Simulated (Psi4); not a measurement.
Run report: GeH$_{3}$O$_{2}$, energy and gradient calculation

GeH$_{3}$O$_{2}$, multiplicity 2, SMILES [O][GeH2][OH], computed with PBE0/def2-SVPD, UKS (Psi4 1.11).

The run did not end well. The geometry comes from this level: PBE0-D4/def2-TZVP.

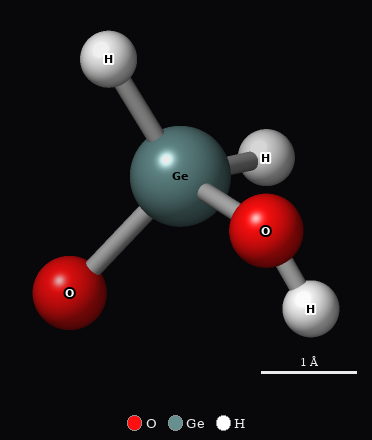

Figure 1. The input geometry (ball-and-stick view, seen at a tilt). Sticks mark near contacts. Bond lengths as drawn: Ge–H 1.53 to 1.54 Å, Ge–O 1.77 to 1.79 Å and H–O 0.96 Å.

Outcome:

```tsv
quantity	value
outcome	not converged
hardware	1 thread of AMD EPYC (Zen 5), 64 GiB of memory available, shared host
wall time	59 s
peak memory	0.62 GiB
```

Diagnosis:

The run did not converge: “Could not converge SCF iterations in 100 iterations.” Its last values are not results.

The input (input.in):
```
memory 1.6 GB

molecule {
  0 2
  O     -1.694000    -0.455900     0.556900
  Ge    -0.249900     0.168600    -0.295800
  O      1.186300     0.124100     0.735000
  H     -0.134800    -0.795800    -1.489800
  H     -0.447300     1.647000    -0.628900
  H      1.381600    -0.751900     1.076400
  symmetry c1
}

set {
  basis def2-SVPD
  reference uks
  scf_type df
  damping_percentage 30
}

result, w = gradient('pbe0', return_wfn=True)
```

Command:
```bash
psi4 -n 1 input.in input.out
```

The program's output:
```
Psi4 1.11 release

gradient() will perform analytic gradient computation.

   => Loading Basis Set <=

    Name: DEF2-SVPD
    Role: ORBITAL
    Keyword: BASIS

         ---------------------------------------------------------
                                   SCF
                              UKS Reference
                        1 Threads,   1525 MiB Core
         ---------------------------------------------------------

  ==> Geometry <==

    Molecular point group: c1
    Full point group: C1

    Geometry (in Angstrom), charge = 0, multiplicity = 2:

       Center              X                  Y                   Z               Mass
    ------------   -----------------  -----------------  -----------------  -----------------
         O           -1.457272713422    -0.522509532498     0.577577660300    15.994914619570
         GE          -0.013172713422     0.101990467502    -0.275122339700    73.921177761000
         O            1.423027286578     0.057490467502     0.755677660300    15.994914619570
         H            0.101927286578    -0.862409532498    -1.469122339700     1.007825032230
         H           -0.210572713422     1.580390467502    -0.608222339700     1.007825032230
         H            1.618327286578    -0.818509532498     1.097077660300     1.007825032230

  Running in c1 symmetry.

  Rotational constants: A =      0.55522  B =      0.22312  C =      0.17180 [cm^-1]
  Rotational constants: A =  16644.95622  B =   6688.92707  C =   5150.30974 [MHz]
  Nuclear repulsion =  205.828025055711521

  Charge       = 0
  Multiplicity = 2
  Electrons    = 51
  Nalpha       = 26
  Nbeta        = 25

  ==> Algorithm <==

  SCF Algorithm Type is DF.
  DIIS enabled.
  MOM disabled.
  Fractional occupation disabled.
  Guess Type is SAD.
  Energy threshold   = 1.00e-08
  Density threshold  = 1.00e-08
  Integral threshold = 1.00e-12

  ==> Primary Basis <==

  Basis Set: DEF2-SVPD
    Blend: DEF2-SVPD
    Number of shells: 44
    Number of basis functions: 108
    Number of Cartesian functions: 116
    Spherical Harmonics?: true
    Max angular momentum: 2

  ==> DFT Potential <==

   => LibXC <=

    Version 7.1.2

   => Composite Functional: PBE0 <=

    PBE0 Hyb-GGA Exchange-Correlation Functional

    Deriv               =              1
    GGA                 =           TRUE
    Meta                =          FALSE

    Exchange Hybrid     =           TRUE
    MP2 Hybrid          =          FALSE

   => Exchange Functionals <=

    0.7500   Perdew, Burke & Ernzerhof

   => Exact (HF) Exchange <=

    0.2500               HF

   => Correlation Functionals <=

    1.0000   Perdew, Burke & Ernzerhof

   => LibXC Density Thresholds  <==

    XC_HYB_GGA_XC_PBEH:  1.00E-15

   => Molecular Quadrature <=

    Radial Scheme          =       TREUTLER
    Pruning Scheme         =           NONE
    Nuclear Scheme         =       TREUTLER

    Blocking Scheme        =         OCTREE
    BS radius alpha        =              1
    Pruning alpha          =              1
    Radial Points          =             75
    Spherical Points       =            302
    Total Points           =         131451
    Total Blocks           =           1048
    Max Points             =            256
    Max Functions          =            107
    Weights Tolerance      =       1.00E-15

   => Loading Basis Set <=

    Name: (DEF2-SVPD AUX)
    Role: JKFIT
    Keyword: DF_BASIS_SCF

  ==> Integral Setup <==

  DFHelper Memory: AOs need 0.046 GiB; user supplied 0.764 GiB.
  SCF_SUBTYPE=INCORE selected. In-core MEM_DF algorithm will be used.
  Using in-core AOs.

  ==> MemDFJK: Density-Fitted J/K Matrices <==

    J tasked:                   Yes
    K tasked:                   Yes
    wK tasked:                   No
    Memory [MiB]:               782
    Algorithm:                 Core
    Schwarz Cutoff:           1E-12
    Mask sparsity (%):       0.3258
    Fitting Condition:        1E-10

   => Auxiliary Basis Set <=

  Basis Set: (DEF2-SVPD AUX)
    Blend: DEF2-UNIVERSAL-JKFIT
    Number of shells: 128
    Number of basis functions: 474
    Number of Cartesian functions: 617
    Spherical Harmonics?: true
    Max angular momentum: 5

  Cached 100.0% of DFT collocation blocks in 0.353 [GiB].

  Minimum eigenvalue in the overlap matrix is 7.5663636337E-04.
  Reciprocal condition number of the overlap matrix is 1.0403325435E-04.
    Using symmetric orthogonalization.

  ==> Pre-Iterations <==

  SCF Guess: Superposition of Atomic Densities via on-the-fly atomic UHF (no occupation information).

   -------------------------
    Irrep   Nso     Nmo
   -------------------------
     A        108     108
   -------------------------
    Total     108     108
   -------------------------

  ==> Iterations <==

                           Total Energy        Delta E     RMS |[F,P]|

   @DF-UKS iter SAD: -2224.76731353638525   -2.22477e+03   0.00000e+00
   @DF-UKS iter   1: -2227.06525723286722   -2.29794e+00   2.26056e-02 DIIS/ADIIS
   @DF-UKS iter   2: -2225.38062004704216    1.68464e+00   3.97503e-02 DIIS/ADIIS/DAMP=30%
   @DF-UKS iter   3: -2217.76377827415217    7.61684e+00   6.09910e-03 DIIS/ADIIS/DAMP=30%
   @DF-UKS iter   4: -2225.83436147283192   -8.07058e+00   6.32836e-03 DIIS/ADIIS/DAMP=30%
   @DF-UKS iter   5: -2227.21509153607667   -1.38073e+00   3.87158e-03 DIIS/ADIIS/DAMP=30%
   @DF-UKS iter   6: -2227.66917354071347   -4.54082e-01   2.36176e-03 DIIS/ADIIS/DAMP=30%
   @DF-UKS iter   7: -2227.51282019585869    1.56353e-01   2.70937e-04 DIIS/ADIIS/DAMP=30%
   @DF-UKS iter   8: -2228.30961743176704   -7.96797e-01   2.12492e-04 DIIS/ADIIS/DAMP=30%
   @DF-UKS iter   9: -2228.35280595511904   -4.31885e-02   8.71487e-05 DIIS/DAMP=30%
[... 81 lines of further cycles ...]
   @DF-UKS iter  91: -2228.41909255781866   -3.39703e-05   2.41765e-05 DIIS/DAMP=30%
   @DF-UKS iter  92: -2228.41893688406890    1.55674e-04   3.01178e-06 DIIS/DAMP=30%
   @DF-UKS iter  93: -2228.41904460464366   -1.07721e-04   1.58350e-05 DIIS/DAMP=30%
   @DF-UKS iter  94: -2228.41906839422199   -2.37896e-05   1.45628e-05 DIIS/DAMP=30%
   @DF-UKS iter  95: -2228.41896559581528    1.02798e-04   7.21699e-06 DIIS/DAMP=30%
   @DF-UKS iter  96: -2228.41899743854992   -3.18427e-05   1.17494e-05 DIIS/DAMP=30%
   @DF-UKS iter  97: -2228.41905732159557   -5.98830e-05   1.77423e-05 DIIS/DAMP=30%
   @DF-UKS iter  98: -2228.41905615727819    1.16432e-06   1.69727e-05 DIIS/DAMP=30%
   @DF-UKS iter  99: -2228.41908009713325   -2.39399e-05   1.84986e-05 DIIS/DAMP=30%
   @DF-UKS iter 100: -2228.41910008512104   -1.99880e-05   1.71972e-05 DIIS/DAMP=30%

PsiException: Could not converge SCF iterations in 100 iterations.

  Failed to converge.

psi4.driver.p4util.exceptions.SCFConvergenceError: Could not converge SCF iterations in 100 iterations.

Printing out the relevant lines from the Psithon --> Python processed input file:
    core.IO.set_default_namespace("")
    core.set_global_option("BASIS", "def2-SVPD")
    core.set_global_option("REFERENCE", "uks")
    core.set_global_option("SCF_TYPE", "df")
    core.set_global_option("DAMPING_PERCENTAGE", 30)
--> result, w = gradient('pbe0', return_wfn=True)

!-------------------------------------------------------!
!                                                       !
!  Could not converge SCF iterations in 100 iterations. !
!                                                       !
!-------------------------------------------------------!

    Psi4 run time: 0:00:58.47
```
